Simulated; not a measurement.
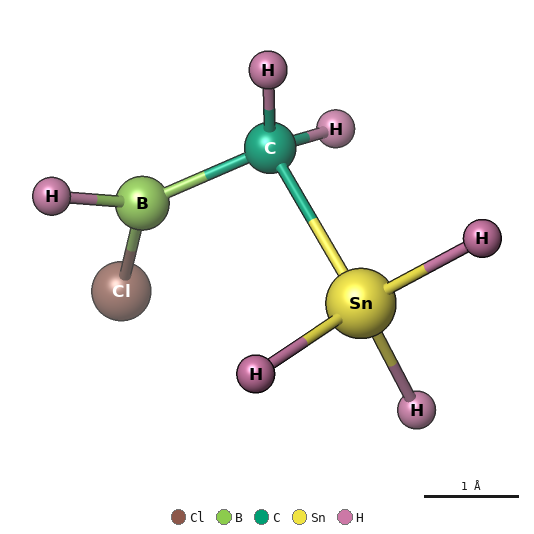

Atoms fade into the background with distance from the viewer. The computed structure is the end point of a PBE-D4/def2-SVP optimisation. No frequency run is at hand to confirm it as a minimum. Masses are those of the most abundant isotopes; constants are for the rigid equilibrium geometry.

> What kind of rotor is it, and what are its rotational constants in MHz?

An asymmetric top (C1): A = 8197, B = 1056, C = 986 MHz. Ray's parameter κ is −0.98, close to the prolate limit.

Run time: the calculation behind this (10 atoms in its input) needed 25 s of wall time on 4 threads of Arm Neoverse V1. The host was shared, and the program was a development build.
